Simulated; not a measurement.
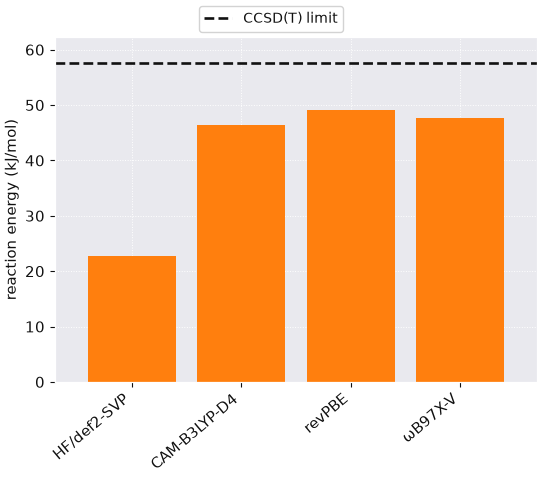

Electronic reaction energy of C₂H₅ClFIn (C[CH2][In]([F])[Cl]) + ZnNH₃O ([NH2][Zn][OH]) → CH₅NOZn (C[O][Zn][NH2]) + CH₃ClFIn ([CH3][In]([F])[Cl]) (SMILES in brackets) at several levels (functionals in def2-TZVPP unless a basis is named), isolated molecules at PBE0-D4 triple-zeta geometries, minima by their frequencies, no zero-point or thermal terms. The line is frozen-core CCSD(T) at the basis limit (MP2 extrapolated from triple and quadruple zeta, plus CCSD(T) less MP2 in a smaller set). Choice of cores on heavy atoms: Zn/Cu 3s3p. No dispersion term is added to revPBE. The distance of HF/def2-SVP to the limit includes basis error. Core potentials past Kr. The limit lies 4.8 kJ/mol from CCSD(T)/def2-TZVPP, so the line itself is uncertain by a part of that.

What do zero-point energy and temperature add?

Answer. Zero-point change −1.8 kJ/mol; at 298.15 K and 1 bar the CCSD(T) limit plus thermal terms gives an enthalpy of reaction of 56.6 and a free energy of 51.7 kJ/mol (harmonic PBE0-D4 modes, ideal gas).

Give the values.

Answer.
```
        level  kJ/mol  less CCSD(T) limit
  HF/def2-SVP    22.8               −34.8
 CAM-B3LYP-D4    46.5               −11.2
       revPBE    49.1                −8.5
      ωB97X-V    47.7                −9.9
CCSD(T) limit    57.6                 0.0
```

Known limits of this run: no scalar relativity up to krypton; outer-core shells are correlated without core-valence functions, which makes the correlated values less sure; spin-orbit coupling is left out, and with In it can shift these values; one conformer of each flexible molecule.
